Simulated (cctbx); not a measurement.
# Bonding in the diffraction of Sr₃SnO

Sr₃SnO, cubic, space group Pm3̄m (No. 221), with a = 5.181 Å. Static structure factors of the conventional cell, from a PBE density from GPAW (a 550 eV cutoff and 5 × 5 × 5 k-points), are set against those of free spherical atoms at the same places. The cell and the atoms were relaxed with PBE first.

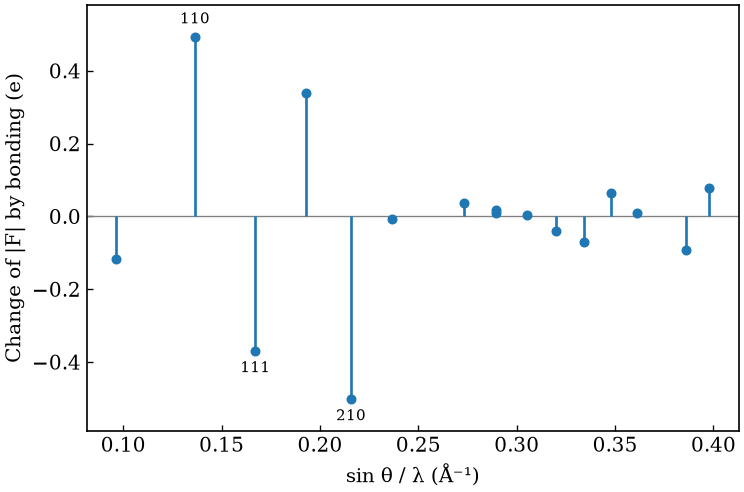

Among the reflections shown the largest change is on 210: |F| goes from 4.75 to 4.25 e, a change of −10.5 %. Past 0.27 Å⁻¹ no reflection shown changes by more than 0.10 e. The outer electrons, which bonding moves, are spread out in space, so they scatter to low angles; the compact cores rule the rest.

Values given without a source come from calculations.

Measured cost of this study's runs, whether or not they are used above (Sr3SnO), on shared hosts:

| program | run | level | atoms | k-mesh | cutoff | hardware | wall time |
| --- | --- | --- | --- | --- | --- | --- | --- |
| GPAW | SCF and density | PBE | 5 | 5×5×5 | 550 eV | 4 MPI ranks of Arm Neoverse N1 | 20 s |
| cctbx | structure factors | – | – | – | – | 1 thread of Arm Neoverse N1 | 0.45 s |

Each time is that of one step. Some steps read the files of earlier runs, which need not all be listed here.
